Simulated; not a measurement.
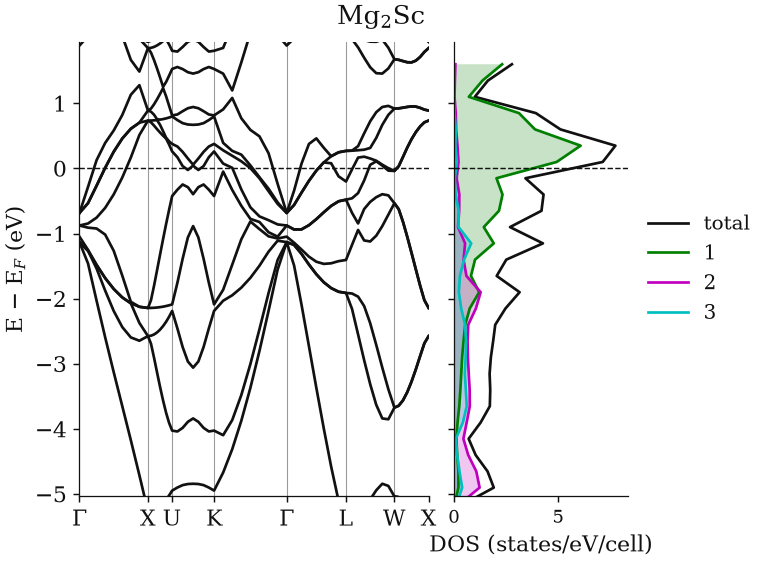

Band structure and density of states. Energies are counted from the Fermi level. The path runs straight from each named point to the next. The partial curves are projected on Löwdin-orthogonalised atomic shells.

Structure: Mg₂Sc, space group Fd-3m (No. 227), 6 atoms in the cell.

Level of theory: DFT with r2SCAN, PAW plane waves, no spin polarisation, 8×8×8 k mesh, 500 eV cutoff, cold smearing of 0.035 eV.

Q: The numbered curves are projections. Which is which? The candidates: Mg 3s, Sc 3d, Sc 4s.

A: 1 is Sc 3d; 2 is Mg 3s; 3 is Sc 4s.

Q: Does this material conduct, going by its bands?

A: A metal: 4 bands cross the Fermi level along this path.

The structure was built from a prototype or by substitution, so it need not be a known phase. The cell is at 26 GPa in this functional.

Run time: the run behind this (6 atoms in its input) took 2.3 min of wall time on one thread (processor not recorded). The program was a development build.
